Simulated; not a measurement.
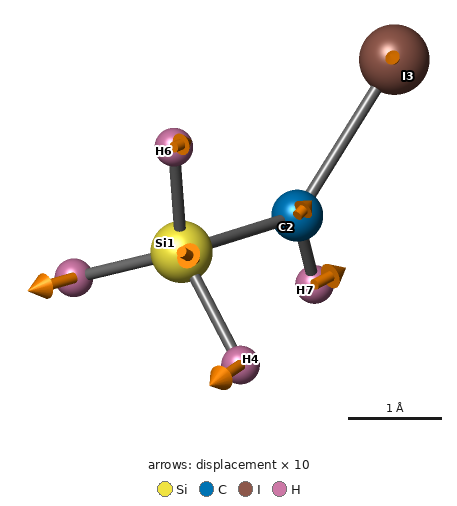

This is a relaxation of CH4ISi (charge +1). The starting structure is drawn; orange arrows show the displacements, magnified 10 times. The two geometries are superimposed by the best rigid fit.

Style: ball-and-stick. Shown from a free direction.

The run prepares the start of a later molecular dynamics calculation, from a guessed geometry.

All numbers below come from RKS B3LYP-D4/def2-SVP. (no spin polarisation; force threshold 0.02 eV/Å; at most 40 steps)

Which element moves most?

Hydrogen: up to 0.065 Å, against 0.040 Å for silicon.

What did the optimiser do to the structure, and how much energy did it gain?

The energy falls by 0.042 eV in 4 geometry steps. The largest force component goes from 0.9 to 0.01 eV/Å. The atom that moves furthest after the best rigid fit is an H atom (0.065 Å). Largest moves by element: H 0.065 Å, Si 0.040 Å, C 0.027 Å, I 0.014 Å. Among the contacts that change: C–I 2.010 → 1.986 Å, H–Si 1.455 → 1.478 Å, H–Si 1.471 → 1.489 Å, C–H 1.089 → 1.102 Å. Bond angles that change, for instance: C–Si–H 97.8° → 102.0°, H–Si–H 117.7° → 115.4°. Cost: 13 s on 2 threads of Arm Neoverse N1, with other jobs on the host, peak memory 0.16 GiB.
